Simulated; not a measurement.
# Re: geometry relaxation (part 1 of 2)

- system: Re (P6₃/mmc, 2 atoms in the cell)
- method: DFT, LDA, PAW with the program's default frozen-core files, scalar-relativistic, no spin polarisation

Its volume is 0.78 times that of the source entry. It belongs to a series of runs on one base structure; here: shape and atoms relaxed at 0.78 of the volume. Figures and captions count atoms from 1; the log counts them from 0 in places.

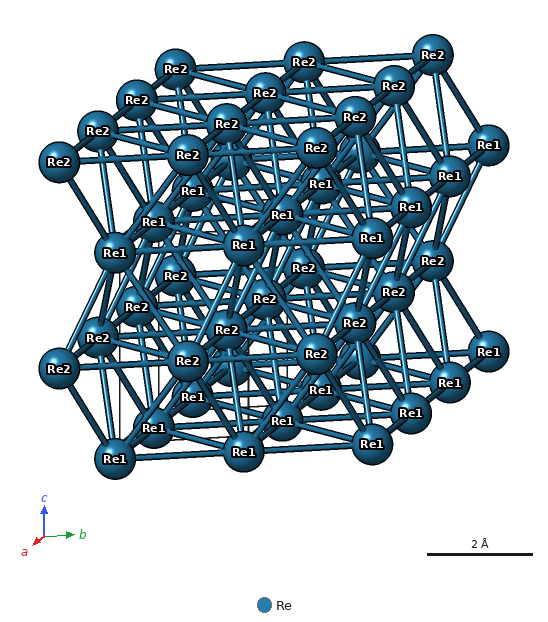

The structure as given in the input (ball-and-stick view of the cell of the calculation, repeated 4 × 3 × 2, seen slightly off an axis; atoms are numbered from 1 in the order of the input). An atom can appear more than once, as a periodic image. Near neighbours in the periodic cell (some may lie outside the picture): Re has 12 Re at 2.50 to 2.52 Å.

Input file
```yaml
crystal:
  lattice:
    - [2.520598046, 0.0, 0.0]
    - [-1.260299023, 2.1829019406, 0.0]
    - [0.0, 0.0, 4.0641809563]
  atoms:
    - { symbol: Re, position: [0.3333333333, 0.6666666667, 0.25] }
    - { symbol: Re, position: [0.6666666667, 0.3333333333, 0.75] }
kpoints:
  mp_grid: { grid: [18, 18, 10] }
scf:
  occupations: { method: fermi_dirac, width: 0.08 }
hamiltonian:
  xc: lda
  pseudopotentials: { kind: paw }
output:
  forces: true
  stress: true
  write_density: true
  write_potential: true
  elf: true
  volumetric_format: npy
relax:
  f_tol: 0.005
  max_steps: 30
  cell: { stress_tol: 0.13, fix: [volume] }
```

Launched with:
```bash
dft run input.yaml --threads 1 --pin off --max-ram 2048MiB --backend cpu --events-out ev --progress --plain --runs-dir out
```

The program's output
```
Engine: dft, aarch64-unknown-linux-gnu
Pseudopotentials: kind: paw
Pseudopotential: Re, paw, valence charge 15, recommended cutoff 420 eV (normal), Re.paw
Functional definition: SPW92
  exchange = slater_x
  correlation = pw_c
Crystal: 2 atoms, lattice volume = 22.362 Å³
Basis set: ecut = 420 eV, 439 PW (Γ)
Bands: 19, of which v1, the nominal top of the filled ones, is band 15 counted from 1 (14 counted from 0)
Symmetry: 24 space group operations
Space group: P63/mmc (ITA 194), of the structure as read, at distance tolerance 2.8e-5 Å
k-points: 222 of 3240
Non-local potential: Re, projectors of the file, l = 0: 3, l = 1: 2, l = 2: 2, l = 3: 1
PAW form: soft (Blöchl's): semilocal exchange-correlation on the pseudo side does not see the compensation charge
PAW frozen core: Re, regenerated for the run's functional, and the local potential with it (the file was generated under x = pbe(κ = 0.804, μ = 0.2195149727645171), c = pbe(β = 0.06672455060314922))
PAW one-centre angular grid: Re, 590 points (default); XC on 64 Gauss nodes
Initial density: superposition of atomic densities (neutral atoms: chi_scale 0, normalization atom), corrected by the library's trained network
Initial wavefunctions: pseudopotential atomic-orbital guess
Functional: x = slater, c = lda
SCF iter   1: F=—  HF=-21212.606930 eV  |F-HF|=—  |Δ(HF+E_count)|=         —  Δρ=1.20e-2  dr2=9.84e-3  ethr=1.77e-3  ⟨swp⟩=5.5  Hψ=20385  notcnv=0
preconditioner: auto → none  [metal: Δε(μ)=0.014 eV  Ē_g=8.455 eV  σ=0.080 eV  W_gap=0.04  n_scr=2 (ndim 8)  ℏωp=29.4 eV  f_vac=0.000  D(μ)=1.14/eV (n_scr^D=8)  sad-step TF]
SCF iter   2: F=—  HF=-21212.608339 eV  |F-HF|=—  |Δ(HF+E_count)|=   1.41e-3  Δρ=7.04e-3  dr2=3.80e-3  ethr=3.28e-5  ⟨swp⟩=1.1  Hψ=6010  notcnv=0
SCF iter   3: F=—  HF=-21212.608381 eV  |F-HF|=—  |Δ(HF+E_count)|=   4.20e-5  Δρ=5.32e-4  dr2=3.63e-5  ethr=1.27e-5  ⟨swp⟩=1.8  Hψ=4966  notcnv=0
SCF iter   4: F=—  HF=-21212.608376 eV  |F-HF|=—  |Δ(HF+E_count)|=   5.10e-6  Δρ=1.53e-4  dr2=1.81e-6  ethr=1.21e-7  ⟨swp⟩=2.0  Hψ=7083  notcnv=0
iter 5 did not close the SCF: its close was put off for the readings that it lacked (scf_convergence_deferred on its scf_iter line)
SCF iter   5: F=-21212.608379 eV  HF=-21212.608379 eV  |F-HF|=1.59e-8  |Δ(HF+E_count)|=   2.46e-6  Δρ=1.45e-5  dr2=1.41e-8  ethr=6.04e-9  ⟨swp⟩=2.4  Hψ=5765  notcnv=0
SCF iter   6: F=-21212.608379 eV  HF=-21212.608379 eV  |F-HF|=3.09e-10  |Δ(HF+E_count)|=   1.89e-8  Δρ=2.73e-6  dr2=4.02e-10  ethr=4.70e-11  ⟨swp⟩=5.4  Hψ=24091  notcnv=0
SCF 1 converged in 6 iterations: F = -21212.608379 eV  dr2 = 4.02e-10
  greatest PAW one-centre occupation: 0.999 electrons in one spin orbital (limit 2), on the Re atom at site 1 (counted from 0), in its partial waves of l = 0
relax step   1: F+E_penalty+E_count = -21212.60837869 eV  Δ(F+E_penalty+E_count) = +0.000e0 eV  max|allowed force component| = 6.939e-17 eV/Å  Δτ_max = 0.0000 Å  P = +170.706 GPa  Ω = 22.362 Å³  fix = [volume]  reactions: volume +170.706 GPa  (6 SCF iters, dr2 threshold 1.00e-7 eV, accepted)
Initial density: handed on by an earlier stage of this run
Initial wavefunctions: those handed on with the density
iter 1 solved again at ethr=2.30e-9 eV; its pass at ethr=3.10e-3 eV (dr2=6.89e-7 eV) is discarded
SCF iter   1: F=—  HF=-21212.608381 eV  |F-HF|=—  |Δ(HF+E_count)|=         —  Δρ=8.78e-5  dr2=1.11e-6  ethr=2.30e-9  ⟨swp⟩=3.0  Hψ=22629  notcnv=0
preconditioner: auto → none  [metal: Δε(μ)=0.007 eV  Ē_g=8.461 eV  σ=0.080 eV  W_gap=0.02  n_scr=2 (ndim 8)  ℏωp=29.4 eV  f_vac=0.000  D(μ)=1.15/eV (n_scr^D=8)]
iter 2 did not close the SCF: its close was put off for the readings that it lacked (scf_convergence_deferred on its scf_iter line)
SCF iter   2: F=-21212.608381 eV  HF=-21212.608381 eV  |F-HF|=3.63e-8  |Δ(HF+E_count)|=   4.51e-7  Δρ=2.85e-5  dr2=7.29e-8  ethr=2.30e-9  ⟨swp⟩=2.4  Hψ=6567  notcnv=0
iter 3 did not close the SCF: its close was put off for the readings that it lacked (scf_convergence_deferred on its scf_iter line)
SCF iter   3: F=-21212.608381 eV  HF=-21212.608381 eV  |F-HF|=4.26e-10  |Δ(HF+E_count)|=   2.55e-8  Δρ=6.25e-6  dr2=2.07e-9  ethr=2.43e-10  ⟨swp⟩=2.5  Hψ=6180  notcnv=0
iter 4 did not close the SCF: its close was put off for the readings that it lacked (scf_convergence_deferred on its scf_iter line)
SCF iter   4: F=-21212.608381 eV  HF=-21212.608381 eV  |F-HF|=1.82e-11  |Δ(HF+E_count)|=  3.82e-10  Δρ=2.19e-7  dr2=4.56e-12  ethr=6.92e-12  ⟨swp⟩=1.3  Hψ=4369  notcnv=0
iter 5 did not close the SCF: its close was put off for the readings that it lacked (scf_convergence_deferred on its scf_iter line)
SCF iter   5: F=-21212.608381 eV  HF=-21212.608381 eV  |F-HF|=7.28e-12  |Δ(HF+E_count)|=  1.09e-11  Δρ=5.44e-8  dr2=2.66e-13  ethr=1.00e-12  ⟨swp⟩=1.0  Hψ=4222  notcnv=0
SCF iter   6: F=-21212.608381 eV  HF=-21212.608381 eV  |F-HF|=1.46e-11  |Δ(HF+E_count)|=  7.28e-12  Δρ=1.31e-8  dr2=8.50e-15  ethr=1.00e-12  ⟨swp⟩=3.9  Hψ=15700  notcnv=0
SCF 2 converged in 6 iterations: F = -21212.608381 eV  dr2 = 8.50e-15
relax step   2: F+E_penalty+E_count = -21212.60838059 eV  Δ(F+E_penalty+E_count) = -1.897e-6 eV  max|allowed force component| = 2.082e-17 eV/Å  Δτ_max = 0.0000 Å  P = +170.701 GPa  Ω = 22.362 Å³  energy of the carried Pulay correction = +1.446e-7 eV  fix = [volume]  reactions: volume +170.701 GPa  (6 SCF iters, accepted)
iter 1 solved again at ethr=3.98e-10 eV; its pass at ethr=3.10e-3 eV (dr2=1.20e-7 eV) is discarded
SCF iter   1: F=—  HF=-21212.608382 eV  |F-HF|=—  |Δ(HF+E_count)|=         —  Δρ=3.66e-5  dr2=1.93e-7  ethr=3.98e-10  ⟨swp⟩=3.0  Hψ=22648  notcnv=0
preconditioner: auto → none  [metal: Δε(μ)=0.004 eV  Ē_g=8.461 eV  σ=0.080 eV  W_gap=0.01  n_scr=2 (ndim 8)  ℏωp=29.4 eV  f_vac=0.000  D(μ)=1.14/eV (n_scr^D=8)]
iter 2 did not close the SCF: its close was put off for the readings that it lacked (scf_convergence_deferred on its scf_iter line)
SCF iter   2: F=-21212.608382 eV  HF=-21212.608382 eV  |F-HF|=6.36e-9  |Δ(HF+E_count)|=   7.83e-8  Δρ=1.19e-5  dr2=1.27e-8  ethr=3.98e-10  ⟨swp⟩=2.4  Hψ=6598  notcnv=0
iter 3 did not close the SCF: its close was put off for the readings that it lacked (scf_convergence_deferred on its scf_iter line)
SCF iter   3: F=-21212.608382 eV  HF=-21212.608382 eV  |F-HF|=8.37e-11  |Δ(HF+E_count)|=   4.47e-9  Δρ=2.60e-6  dr2=3.59e-10  ethr=4.23e-11  ⟨swp⟩=2.5  Hψ=6189  notcnv=0
iter 4 did not close the SCF: its close was put off for the readings that it lacked (scf_convergence_deferred on its scf_iter line)
SCF iter   4: F=-21212.608382 eV  HF=-21212.608382 eV  |F-HF|=3.64e-12  |Δ(HF+E_count)|=  8.00e-11  Δρ=8.92e-8  dr2=7.42e-13  ethr=1.20e-12  ⟨swp⟩=1.3  Hψ=4408  notcnv=0
iter 5 did not close the SCF: its close was put off for the readings that it lacked (scf_convergence_deferred on its scf_iter line)
SCF iter   5: F=-21212.608382 eV  HF=-21212.608382 eV  |F-HF|=3.64e-12  |Δ(HF+E_count)|=  3.64e-12  Δρ=2.32e-8  dr2=5.14e-14  ethr=1.00e-12  ⟨swp⟩=1.0  Hψ=4218  notcnv=0
SCF iter   6: F=-21212.608382 eV  HF=-21212.608382 eV  |F-HF|=7.28e-12  |Δ(HF+E_count)|=  3.64e-12  Δρ=5.57e-9  dr2=1.54e-15  ethr=1.00e-12  ⟨swp⟩=3.3  Hψ=14349  notcnv=0
SCF 3 converged in 6 iterations: F = -21212.608382 eV  dr2 = 1.54e-15
relax step   3: F+E_penalty+E_count = -21212.60838237 eV  Δ(F+E_penalty+E_count) = -1.782e-6 eV  max|allowed force component| = 8.327e-17 eV/Å  Δτ_max = 0.0000 Å  P = +170.703 GPa  Ω = 22.362 Å³  energy of the carried Pulay correction = +8.432e-8 eV  fix = [volume]  reactions: volume +170.703 GPa  (6 SCF iters, accepted)
Initial wavefunctions: pseudopotential atomic-orbital guess (no wavefunctions were taken with the density)
iter 1 solved again at ethr=1.24e-8 eV; its pass at ethr=3.10e-3 eV (dr2=3.73e-6 eV) is discarded
SCF iter   1: F=—  HF=-21212.608381 eV  |F-HF|=—  |Δ(HF+E_count)|=         —  Δρ=8.36e-7  dr2=2.49e-11  ethr=1.24e-8  ⟨swp⟩=3.5  Hψ=31711  notcnv=0
eigensolver tolerance schedule: the retry pair's looser diagonalisation over-reported the residual by 149430.41 of it (diagonalisation noise at 1.49 of the residual, at the tolerance the schedule requests for it); recorded, not acted on — ethr = c·dr2/N_el stays at c = 1.0e-1
SCF iter   2: F=—  HF=-21212.608381 eV  |F-HF|=—  |Δ(HF+E_count)|=   9.98e-8  Δρ=4.17e-7  dr2=8.95e-12  ethr=1.00e-12  ⟨swp⟩=3.0  Hψ=8836  notcnv=0
iter 3 did not close the SCF: its close was put off for the readings that it lacked (scf_convergence_deferred on its scf_iter line)
SCF iter   3: F=-21212.608381 eV  HF=-21212.608381 eV  |F-HF|=7.28e-12  |Δ(HF+E_count)|=  1.82e-11  Δρ=2.31e-7  dr2=1.70e-12  ethr=1.00e-12  ⟨swp⟩=1.0  Hψ=4218  notcnv=0
iter 4 did not close the SCF: its close was put off for the readings that it lacked (scf_convergence_deferred on its scf_iter line)
SCF iter   4: F=-21212.608381 eV  HF=-21212.608381 eV  |F-HF|=1.46e-11  |Δ(HF+E_count)|=  1.46e-11  Δρ=2.36e-8  dr2=6.93e-14  ethr=1.00e-12  ⟨swp⟩=1.0  Hψ=4218  notcnv=0
iter 5 did not close the SCF: its close was put off for the readings that it lacked (scf_convergence_deferred on its scf_iter line)
SCF iter   5: F=-21212.608381 eV  HF=-21212.608381 eV  |F-HF|=1.09e-11  |Δ(HF+E_count)|=  7.28e-12  Δρ=8.95e-9  dr2=7.76e-15  ethr=1.00e-12  ⟨swp⟩=1.0  Hψ=4218  notcnv=0
iter 6 did not close the SCF: its close was put off for the readings that it lacked (scf_convergence_deferred on its scf_iter line)
SCF iter   6: F=-21212.608381 eV  HF=-21212.608381 eV  |F-HF|=7.28e-12  |Δ(HF+E_count)|=  7.28e-12  Δρ=2.37e-9  dr2=1.03e-15  ethr=1.00e-12  ⟨swp⟩=1.0  Hψ=4218  notcnv=0
SCF iter   7: F=-21212.608381 eV  HF=-21212.608381 eV  |F-HF|=1.46e-11  |Δ(HF+E_count)|=    0.00e0  Δρ=1.50e-9  dr2=3.26e-16  ethr=1.00e-12  ⟨swp⟩=2.0  Hψ=10462  notcnv=0
SCF 4 converged in 7 iterations: F = -21212.608381 eV  dr2 = 3.26e-16
relax step   4: F+E_penalty+E_count = -21212.60838121 eV  Δ(F+E_penalty+E_count) = +1.159e-6 eV  max|allowed force component| = 1.156e-16 eV/Å  Δτ_max = 0.0000 Å  P = +170.703 GPa  Ω = 22.362 Å³  fix = [volume]  reactions: volume +170.703 GPa  stress off target by 7.12e-5 GPa on what of the cell is left free  SCF on the basis re-selected at this cell (its energy is not comparable with the rows above)  (7 SCF iters)
```

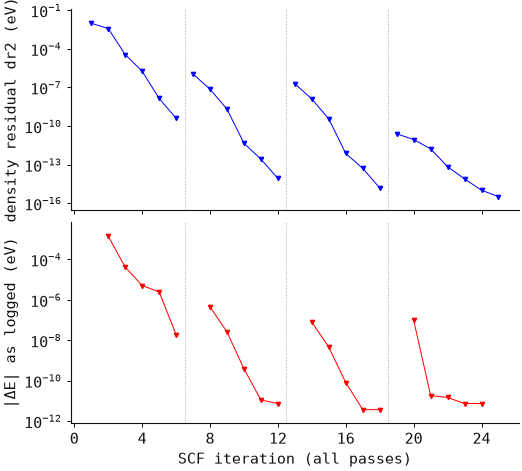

Convergence of the self-consistent field: density residual dr2 and size of the energy change against the SCF iteration. The dotted lines part the SCF passes of the relaxation: geometry steps, rejected trials and re-solves on a re-selected basis. The passes take 6, 6, 6 and 7 iterations.

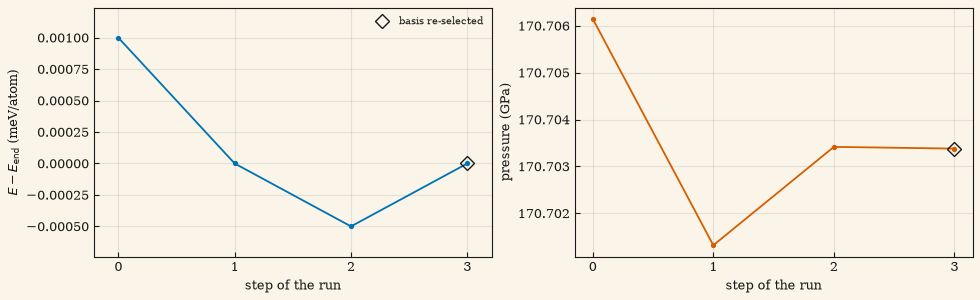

Progress of the relaxation, step by step (the first geometry is step 0 here and step 1 in the log). The atoms keep their places (all moves are under 0.005 Å). The cell stays as it was. The space group stays P6_3/mmc (No. 194). Over 2 geometry steps the energy falls by next to nothing (0.0 meV per atom). All forces vanish by symmetry. Pressure: 170.71 GPa at the start and 170.70 GPa at the end. A last SCF at the same geometry on a re-selected plane-wave basis shifts the energy by +0.0 meV per atom. (Atoms are counted from 1 in the order of the input.)

Time and hardware: the run behind this (2 atoms in its input) took 22 s (wall time) on one thread of Arm Neoverse V1, with a peak memory of 0.36 GiB. The host was shared, so the time is rough. The program was a development build.
